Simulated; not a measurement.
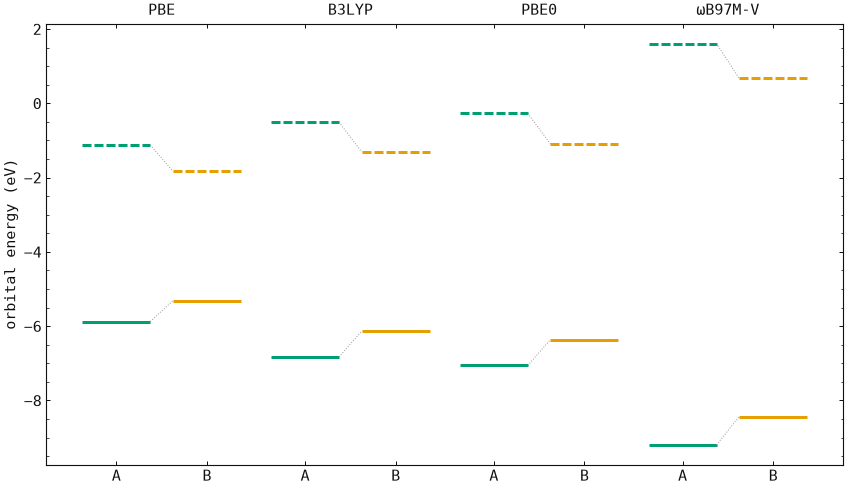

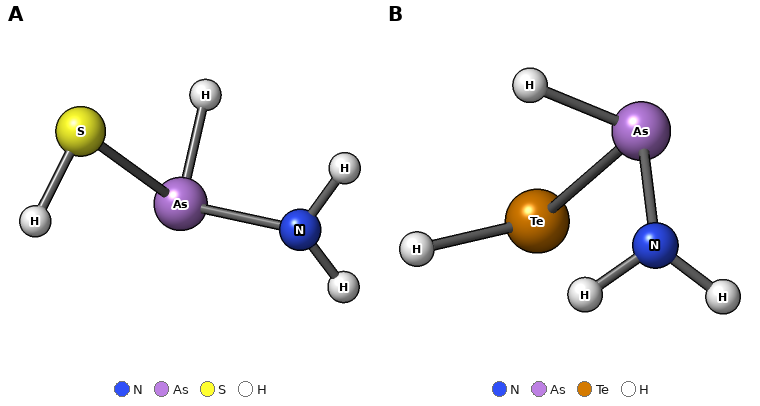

One change: A, AsNH₄S (SMILES N[AsH]S), becomes B, AsNH₄Te (SMILES N[AsH][TeH]). SH on As is replaced by TeH. HOMO (solid) and LUMO (dashed) computed in def2-TZVPP at PBE0-D4/def2-TZVP geometries, both minima by their frequencies, gas phase. Empty levels above zero depend strongly on the basis.

**What does the change do to HOMO and LUMO?**

PBE: the HOMO rises by 0.56 eV, the LUMO falls by 0.71 eV, and the separation goes from 4.75 to 3.48 eV. B3LYP: the HOMO rises by 0.69 eV, the LUMO falls by 0.80 eV, and the separation goes from 6.32 to 4.83 eV. PBE0: the HOMO rises by 0.69 eV, the LUMO falls by 0.82 eV, and the separation goes from 6.79 to 5.27 eV. ωB97M-V: the HOMO rises by 0.76 eV, the LUMO falls by 0.94 eV, and the separation goes from 10.81 to 9.11 eV.

**Do the functionals agree on the effect?**

They agree on the direction for both levels; the HOMO shift lies between 0.56 and 0.76 eV and the LUMO shift between −0.94 and −0.71 eV, while the separations themselves differ by up to 6.1 eV between functionals.

Caveats: core potentials past krypton; spin-orbit coupling is left out, and with Te it can shift these values.
